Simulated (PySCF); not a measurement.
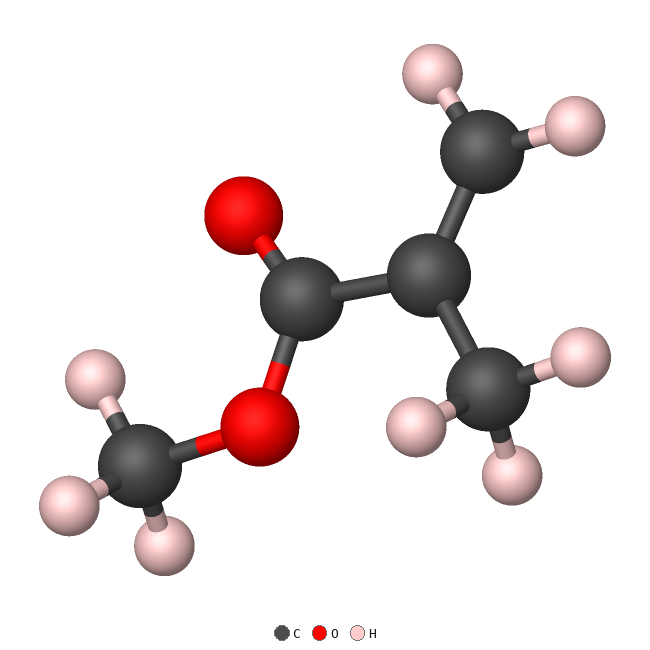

(Drawn from a calculation with PySCF.)

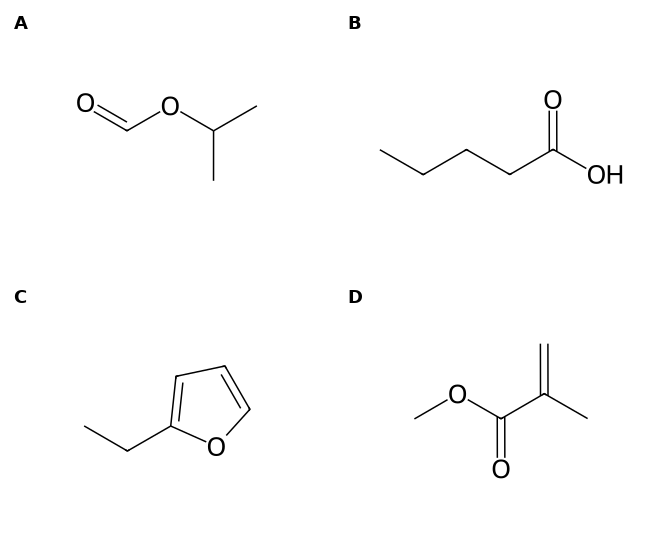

**The first picture shows one of the molecules drawn in the second. Which?**

D, `C=C(C)C(=O)OC`.

Cost: 4 timed runs behind this (inputs of 14 to 17 atoms) took 32 to 77 s of wall time each, on one thread (processor not recorded).
